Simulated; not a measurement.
# Geometry relaxation, with input and output: SiH$_{2}$ClF

SiH$_{2}$ClF, computed with RKS BLYP-D4/def2-SVP.

The input holds or restrains some coordinates. It belongs to a series of runs on one base structure; here: pulled along the bonds that form and break, towards end B.

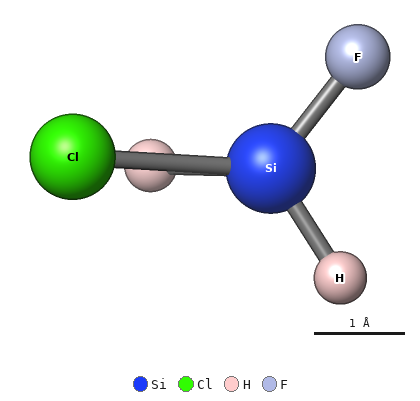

*The input geometry (ball-and-stick view, seen on its broad side).*

Bond lengths as drawn: Cl–Si 2.33 Å, F–Si 1.59 Å and H–Si 1.46 to 1.66 Å.

## The input
```yaml
crystal:
  periodic: [false, false, false]
  atoms:
    - { symbol: Si, position_ang: [0.0, 0.0, 0.0] }
    - { symbol: Cl, position_ang: [1.2713, 0.0, 1.9526] }
    - { symbol: H, position_ang: [1.6559, 0.0, 0.1178] }
    - { symbol: H, position_ang: [-0.6877, 1.1914, -0.4862] }
    - { symbol: F, position_ang: [-0.7489, -1.2974, -0.5295] }
basis:
  gaussian: { orbitals: def2-SVP }
hamiltonian:
  xc: blyp
  dispersion: d4
relax:
  f_tol: 0.15
  max_steps: 25
  restrain:
    - { distance: [1, 2], at: 1.37, k: 30.0 }
    - { distance: [0, 1], at: 3.33, k: 30.0 }
    - { distance: [0, 2], at: 2.66, k: 30.0 }
output:
  orbitals: {}
```

Machine: 1 thread of Arm Neoverse V2, 24 GiB of memory available, shared host.

Launch command:
```bash
dft run input.yaml --threads 1 --pin off --max-ram 2048MiB --backend cpu --events-out ev --progress --plain --runs-dir out
```

## The program's output
```
The last accepted step is kept in [file] (removed where the run ends without a failure and the disk answers)
Engine: dft, aarch64-unknown-linux-gnu
Functional definition: BLYP
  parameter beta = 0.0042
  parameter a = 0.04918
  parameter b = 0.132
  parameter c = 0.2533
  parameter d = 0.349
  exchange = b88_x(beta = beta)
  correlation = lyp_c(a = a, b = b, c = c, d = d)
655 factors; their error is unknown
mean field evaluation 1: about -23138.2120 eV, gradient 3.4e1 eV
mean field evaluation 2: about -23131.4444 eV, gradient 7.1e1 eV
mean field evaluation 4: about -23140.4185 eV, gradient 1.6e0 eV
mean field evaluation 8: about -23140.3750 eV, gradient 9.6e-2 eV
mean field -23140.37497753 eV, -850.3930953146 hartree, gradient 7.0e-5 eV, S^2 0.000000; 0 other end points of the search recorded, 0 dependent functions left out
the calculation of the forces begins
reference -23140.37524645 eV, -850.3931051972 hartree; 21, 21 occupied and 39, 39 virtual orbitals, 655 factors
relax step   1: F+E_penalty+E_count = -23140.56753167 eV  Δ(F+E_penalty+E_count) = +0.000e0 eV  max|allowed force component| = 5.585e0 eV/Å  E_restraint = 33.81823442 eV  max|allowed force component, restraints' pulls added| = 4.071e1 eV/Å  Δτ_max = 0.0000 Å  (24 SCF iters, accepted)
  distance Cl 1 - H 2 = 1.8747 Å
  distance Si 0 - Cl 1 = 2.3300 Å
  distance Si 0 - H 2 = 1.6601 Å
these checks for a lower state are left out or cut short: starts, cluster_reference, orbital_swaps, neighbouring_geometries, increment
655 factors; their error is unknown
mean field evaluation 16: about -23138.2139 eV, gradient 1.3e1 eV
mean field -23138.70080497 eV, -850.3315706078 hartree, gradient 1.0e-5 eV, S^2 0.000000; 0 other end points of the search recorded, 0 dependent functions left out
the calculation of the forces begins
reference -23138.70107978 eV, -850.3315807071 hartree; 21, 21 occupied and 39, 39 virtual orbitals, 655 factors
relax step   2: F+E_penalty+E_count = -23138.90791479 eV  Δ(F+E_penalty+E_count) = +1.660e0 eV  max|allowed force component| = 8.377e0 eV/Å  E_restraint = 18.44403919 eV  max|allowed force component, restraints' pulls added| = 2.519e1 eV/Å  Δτ_max = 0.1962 Å  (35 SCF iters, accepted)
  distance Cl 1 - H 2 = 1.8238 Å
  distance Si 0 - Cl 1 = 2.6014 Å
  distance Si 0 - H 2 = 1.9581 Å
these checks for a lower state are left out or cut short: starts, cluster_reference, orbital_swaps, neighbouring_geometries, increment
655 factors; their error is unknown
mean field -23137.53403720 eV, -850.2886926832 hartree, gradient 1.1e-5 eV, S^2 0.000000; 0 other end points of the search recorded, 0 dependent functions left out
the calculation of the forces begins
reference -23137.53431743 eV, -850.2887029816 hartree; 21, 21 occupied and 39, 39 virtual orbitals, 655 factors
relax step   3: F+E_penalty+E_count = -23137.73006310 eV  Δ(F+E_penalty+E_count) = +1.178e0 eV  max|allowed force component| = 9.079e0 eV/Å  E_restraint = 7.38639278 eV  max|allowed force component, restraints' pulls added| = 1.367e1 eV/Å  Δτ_max = 0.1948 Å  (35 SCF iters, accepted)
  distance Cl 1 - H 2 = 1.7008 Å
  distance Si 0 - Cl 1 = 2.8768 Å
  distance Si 0 - H 2 = 2.2386 Å
these checks for a lower state are left out or cut short: starts, cluster_reference, orbital_swaps, neighbouring_geometries, increment
655 factors; their error is unknown
mean field evaluation 32: about -23137.6255 eV, gradient 1.2e1 eV
mean field -23138.25870078 eV, -850.3153235787 hartree, gradient 7.1e-6 eV, S^2 0.000000; 0 other end points of the search recorded, 0 dependent functions left out
the calculation of the forces begins
reference -23138.25898701 eV, -850.3153340975 hartree; 21, 21 occupied and 39, 39 virtual orbitals, 655 factors
relax step   4: F+E_penalty+E_count = -23138.43640956 eV  Δ(F+E_penalty+E_count) = -7.063e-1 eV  max|allowed force component| = 7.029e0 eV/Å  E_restraint = 1.40158408 eV  max|allowed force component, restraints' pulls added| = 8.240e0 eV/Å  Δτ_max = 0.1949 Å  (35 SCF iters, accepted)
  distance Cl 1 - H 2 = 1.5110 Å
  distance Si 0 - Cl 1 = 3.1261 Å
  distance Si 0 - H 2 = 2.4812 Å
these checks for a lower state are left out or cut short: starts, cluster_reference, orbital_swaps, neighbouring_geometries, increment
655 factors; their error is unknown
mean field -23139.62736303 eV, -850.3656209887 hartree, gradient 1.2e-5 eV, S^2 0.000000; 0 other end points of the search recorded, 0 dependent functions left out
the calculation of the forces begins
reference -23139.62765792 eV, -850.3656318254 hartree; 21, 21 occupied and 39, 39 virtual orbitals, 655 factors
relax step   5: F+E_penalty+E_count = -23139.79599214 eV  Δ(F+E_penalty+E_count) = -1.360e0 eV  max|allowed force component| = 4.163e0 eV/Å  E_restraint = 0.03833724 eV  max|allowed force component, restraints' pulls added| = 2.790e0 eV/Å  Δτ_max = 0.1946 Å  (34 SCF iters, accepted)
  distance Cl 1 - H 2 = 1.3575 Å
  distance Si 0 - Cl 1 = 3.2862 Å
  distance Si 0 - H 2 = 2.6381 Å
these checks for a lower state are left out or cut short: starts, cluster_reference, orbital_swaps, neighbouring_geometries, increment
655 factors; their error is unknown
mean field -23140.17021604 eV, -850.3855704687 hartree, gradient 7.3e-6 eV, S^2 0.000000; 0 other end points of the search recorded, 0 dependent functions left out
the calculation of the forces begins
reference -23140.17050593 eV, -850.3855811220 hartree; 21, 21 occupied and 39, 39 virtual orbitals, 655 factors
relax step   6: F+E_penalty+E_count = -23140.33592145 eV  Δ(F+E_penalty+E_count) = -5.399e-1 eV  max|allowed force component| = 2.238e0 eV/Å  E_restraint = 0.00137685 eV  max|allowed force component, restraints' pulls added| = 2.238e0 eV/Å  Δτ_max = 0.1944 Å  (32 SCF iters, accepted)
  distance Cl 1 - H 2 = 1.3661 Å
  distance Si 0 - Cl 1 = 3.3374 Å
  distance Si 0 - H 2 = 2.6553 Å
these checks for a lower state are left out or cut short: starts, cluster_reference, orbital_swaps, neighbouring_geometries, increment
655 factors; their error is unknown
mean field -23140.44096781 eV, -850.3955204127 hartree, gradient 5.0e-6 eV, S^2 0.000000; 0 other end points of the search recorded, 0 dependent functions left out
the calculation of the forces begins
reference -23140.44125651 eV, -850.3955310223 hartree; 21, 21 occupied and 39, 39 virtual orbitals, 655 factors
relax step   7: F+E_penalty+E_count = -23140.60731083 eV  Δ(F+E_penalty+E_count) = -2.714e-1 eV  max|allowed force component| = 1.324e0 eV/Å  E_restraint = 0.00147706 eV  max|allowed force component, restraints' pulls added| = 1.378e0 eV/Å  Δτ_max = 0.1948 Å  (34 SCF iters, accepted)
  distance Cl 1 - H 2 = 1.3662 Å
  distance Si 0 - Cl 1 = 3.3364 Å
  distance Si 0 - H 2 = 2.6666 Å
these checks for a lower state are left out or cut short: starts, cluster_reference, orbital_swaps, neighbouring_geometries, increment
655 factors; their error is unknown
mean field evaluation 64: about -23140.5152 eV, gradient 2.2e0 eV
mean field -23140.47791807 eV, -850.3968783096 hartree, gradient 1.5e-5 eV, S^2 0.000000; 0 other end points of the search recorded, 0 dependent functions left out
the calculation of the forces begins
reference -23140.47820811 eV, -850.3968889685 hartree; 21, 21 occupied and 39, 39 virtual orbitals, 655 factors
relax step   8: F+E_penalty+E_count = -23140.64495288 eV  Δ(F+E_penalty+E_count) = -3.764e-2 eV  max|allowed force component| = 7.830e-1 eV/Å  E_restraint = 0.01728375 eV  max|allowed force component, restraints' pulls added| = 4.353e-1 eV/Å  Δτ_max = 0.0419 Å  (27 SCF iters, accepted)
  distance Cl 1 - H 2 = 1.3388 Å
  distance Si 0 - Cl 1 = 3.3346 Å
  distance Si 0 - H 2 = 2.6725 Å
these checks for a lower state are left out or cut short: starts, cluster_reference, orbital_swaps, neighbouring_geometries, increment
655 factors; their error is unknown
mean field -23140.48129238 eV, -850.3970023135 hartree, gradient 1.0e-5 eV, S^2 0.000000; 0 other end points of the search recorded, 0 dependent functions left out
the calculation of the forces begins
reference -23140.48158049 eV, -850.3970129012 hartree; 21, 21 occupied and 39, 39 virtual orbitals, 655 factors
relax step   9: F+E_penalty+E_count = -23140.64929541 eV  Δ(F+E_penalty+E_count) = -4.343e-3 eV  max|allowed force component| = 8.417e-1 eV/Å  E_restraint = 0.01224367 eV  max|allowed force component, restraints' pulls added| = 9.708e-2 eV/Å  Δτ_max = 0.1150 Å  (27 SCF iters, accepted)
  distance Cl 1 - H 2 = 1.3418 Å
  distance Si 0 - Cl 1 = 3.3252 Å
  distance Si 0 - H 2 = 2.6608 Å
```

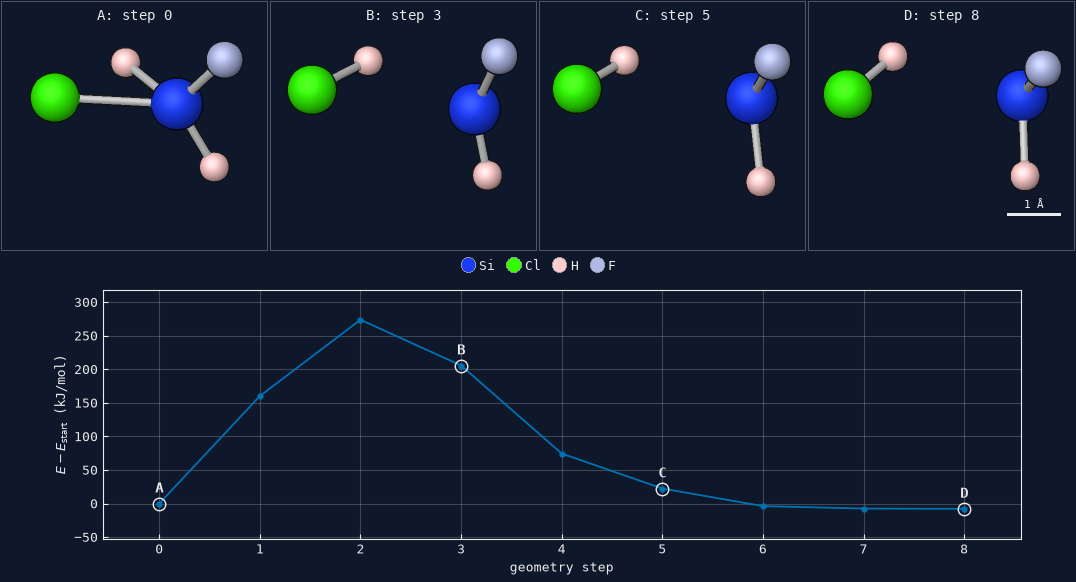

*Frames of the restrained relaxation (ball-and-stick view, seen at a tilt) above the curves, on which the letters mark them (the first geometry is step 0 here and step 1 in the log).*

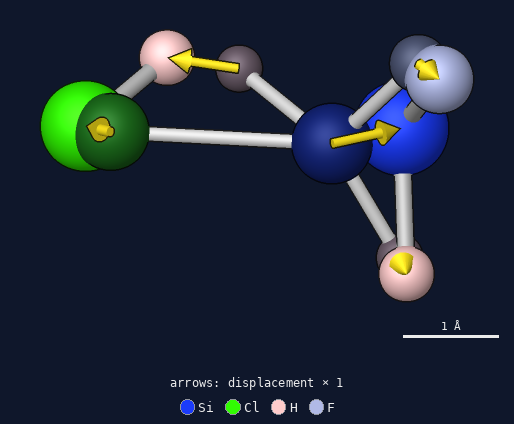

*Start (faint) and end (solid) with the displacements as yellow arrows, at true length (ball-and-stick view, seen at a tilt). The two geometries are laid on each other by the best rigid fit.*

Si1 moves most after the best rigid fit: 0.82 Å. Largest moves by element: Si 0.82 Å, H 0.77 Å, Cl 0.40 Å, F 0.34 Å. Among the contacts that change: Si1–H3 1.660 → 2.661 Å, Si1–Cl2 2.330 → 3.325 Å, Cl2–H3 1.875 → 1.342 Å, Si1–H4 1.459 → 1.558 Å. New bonds form: Cl2–H3 (1.87 → 1.34 Å). Bonds break: Si1–Cl2 (2.33 → 3.33 Å), Si1–H3 (1.66 → 2.66 Å). Among the angles that change: H4–Si1–F5 109.5° → 98.2°. Over 8 geometry steps the energy falls by 7.89 kJ/mol. Largest force component: 5.6 eV/Å at the start, 0.84 eV/Å at the end. (Atoms are counted from 1 in the order of the input.)

```
655 factors; their error is unknown
mean field -23140.48129238 eV, -850.3970023135 hartree, gradient 1.0e-5 eV, S^2 0.000000; 1 other end points of the search recorded, 0 dependent functions left out
the calculation of the forces begins
reference -23140.48158049 eV, -850.3970129012 hartree; 21, 21 occupied and 39, 39 virtual orbitals, 655 factors
Total energy: -23140.64958351 eV, -850.4031868984 hartree
Atom 0 at    -0.101116     0.008875    -0.807820 Å, force     0.058561     0.027078     0.141531 eV/Å
Atom 1 at     1.685212     0.130062     1.994234 Å, force     0.126076    -0.143884    -0.841706 eV/Å
Atom 2 at     2.066305    -0.112785     0.730773 Å, force    -0.202058     0.136775     0.711962 eV/Å
Atom 3 at    -1.051462     1.143068    -0.321254 Å, force     0.016943    -0.018896    -0.011879 eV/Å
Atom 4 at    -1.108339    -1.275220    -0.541233 Å, force     0.000478    -0.001073     0.000091 eV/Å
Dipole moment:     0.220664     0.128112    -0.160700 e Å
```

## Trajectory as extended XYZ (Å, eV, eV/Å), 9 frames, from step=1 to step=9
```
5
Properties=species:S:1:pos:R:3:forces:R:3 step=1 energy=-23140.56753
Si    0.0000    0.0000    0.0000    5.5848   0.8518   0.4989
Cl    1.2713    0.0000    1.9526   -1.8846  -0.0156   1.9741
H     1.6559    0.0000    0.1178   -1.8458  -0.0688  -3.0518
H    -0.6877    1.1914   -0.4862   -0.7765   0.5247   0.4586
F    -0.7489   -1.2974   -0.5295   -1.0778  -1.2922   0.1201
5
Properties=species:S:1:pos:R:3:forces:R:3 step=2 energy=-23138.90791
Si   -0.1577    0.0182   -0.1154    8.3769   0.1858   1.1578
Cl    1.3664    0.0001    1.9927   -1.2705   0.0416   1.1405
H     1.7723   -0.0001    0.2146   -2.4235   0.0042  -1.8615
H    -0.7103    1.2106   -0.4936   -2.3654   2.3872  -0.1164
F    -0.7801   -1.3348   -0.5438   -2.3175  -2.6188  -0.3204
5
Properties=species:S:1:pos:R:3:forces:R:3 step=3 energy=-23137.73006
Si   -0.2896    0.0277   -0.2583    9.0791  -0.2722   0.6845
Cl    1.4796   -0.0016    2.0099    0.2349   0.0778  -0.2382
H     1.8637   -0.0031    0.3530   -1.9866  -0.0136   0.5514
H    -0.7474    1.2448   -0.4987   -3.8358   4.1142  -0.4067
F    -0.8157   -1.3738   -0.5512   -3.4916  -3.9061  -0.5911
5
Properties=species:S:1:pos:R:3:forces:R:3 step=4 energy=-23138.43641
Si   -0.3493    0.0431   -0.4267    7.0288  -2.2682  -0.4858
Cl    1.6108   -0.0019    2.0082    0.7435   0.0648  -1.6893
H     1.9382   -0.0062    0.5330   -1.2259  -0.0298   2.0341
H    -0.8209    1.3107   -0.4994   -3.8809   3.5078   0.1012
F    -0.8882   -1.4516   -0.5604   -2.6655  -1.2746   0.0398
5
Properties=species:S:1:pos:R:3:forces:R:3 step=5 energy=-23139.79599
Si   -0.2986   -0.0165   -0.6049    4.1632   1.4132  -0.9666
Cl    1.7008   -0.0017    2.0030    0.2309   0.0443  -0.8095
H     2.0054   -0.0102    0.6802   -0.4004  -0.0399   0.8523
H    -0.9443    1.3778   -0.4793   -1.6938  -0.1312   0.4609
F    -0.9728   -1.4553   -0.5444   -2.2999  -1.2864   0.4629
5
Properties=species:S:1:pos:R:3:forces:R:3 step=6 energy=-23140.33592
Si   -0.1575    0.0198   -0.7336   -0.3287  -1.4306   0.1015
Cl    1.7128    0.0020    2.0305    0.2421   0.0310  -1.2914
H     2.0697   -0.0096    0.7120   -0.3610  -0.0287   1.1863
H    -1.0423    1.3285   -0.4436   -0.2635  -0.8092   0.1173
F    -1.0921   -1.4467   -0.5106    0.7111   2.2375  -0.1137
5
Properties=species:S:1:pos:R:3:forces:R:3 step=7 energy=-23140.60731
Si   -0.0897   -0.0021   -0.7721   -0.4712  -0.3047   0.2057
Cl    1.7149    0.0137    2.0341    0.2972   0.0172  -1.3241
H     2.1150   -0.0008    0.7279   -0.3916  -0.0218   1.2195
H    -1.0913    1.1467   -0.4211    0.1496  -0.0145  -0.0058
F    -1.1583   -1.2635   -0.5140    0.4160   0.3238  -0.0952
5
Properties=species:S:1:pos:R:3:forces:R:3 step=8 energy=-23140.64495
Si   -0.1039   -0.0149   -0.7886    0.0393   0.1136   0.0960
Cl    1.7026    0.0215    2.0140    0.1205   0.0161  -0.7830
H     2.0928   -0.0009    0.7335   -0.1973  -0.0227   0.6744
H    -1.0602    1.1582   -0.3956    0.0534  -0.0746   0.0029
F    -1.1406   -1.2700   -0.5086   -0.0159  -0.0324   0.0097
5
Properties=species:S:1:pos:R:3:forces:R:3 step=9 energy=-23140.64929
Si   -0.1011    0.0089   -0.8078    0.0586   0.0271   0.1415
Cl    1.6852    0.1301    1.9942    0.1261  -0.1439  -0.8417
H     2.0663   -0.1128    0.7308   -0.2021   0.1368   0.7120
H    -1.0515    1.1431   -0.3213    0.0169  -0.0189  -0.0119
F    -1.1083   -1.2752   -0.5412    0.0005  -0.0011   0.0001
```

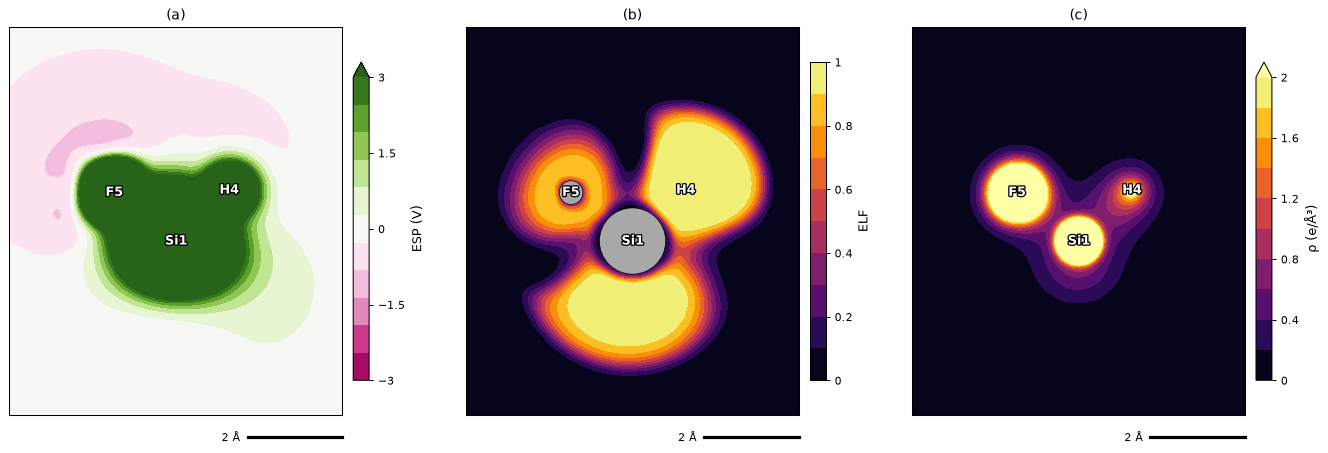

*(a) electrostatic potential; (b) ELF; (c) electron density on the plane of atoms H4, Si1 and F5. Grey discs, where drawn, cover atomic cores.*

The section cuts through Si, H and F sites. Si–F (1.65 Å): ρ is about 0.93 e/Å³ halfway; the ELF peaks at about 0.85 between the atoms. Si–H (1.56 Å): ρ at the midpoint is about 0.72 e/Å³; the ELF climbs to about 1 towards the hydrogen, as it does in any bond to H.

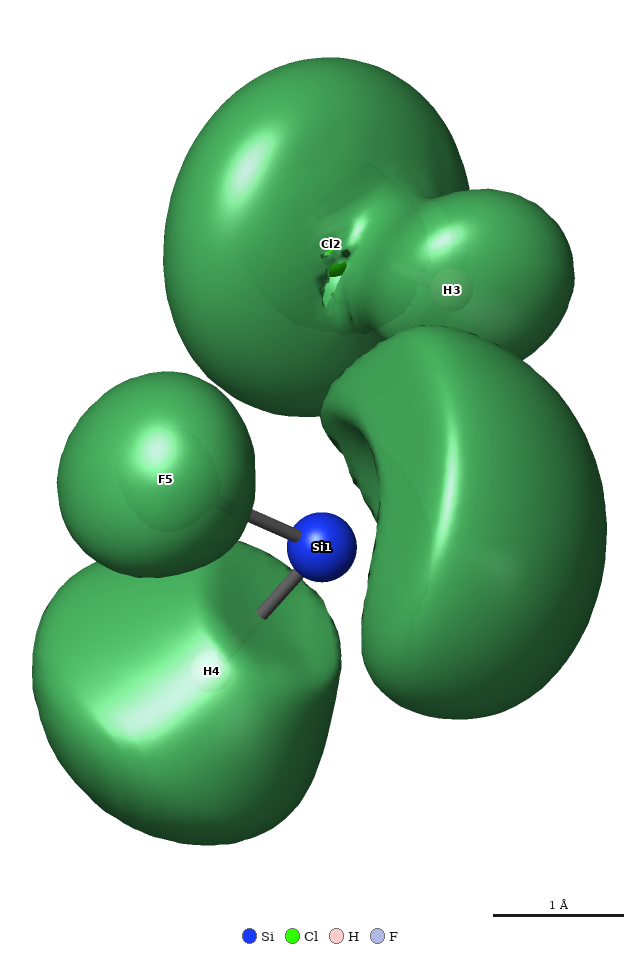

*Isosurface of the ELF at 0.75 (green), seen at an oblique angle. Only the valence region is drawn (cores and ρ < 0.01 e/Å³ removed).*

Values along some short contacts: Si–F (1.65 Å): the ELF peaks at about 0.85 between the atoms.

## Summary

| quantity | value |
| --- | --- |
| outcome | converged under the restraints of the input |
| total energy | −23140.6496 eV |
| mean-field energy | −23140.4816 eV |
| largest force (length of the vector) at the end, held atoms and coordinates included | 0.863 eV/Å |
| wall time | 12 s |
| peak memory | 0.12 GiB |
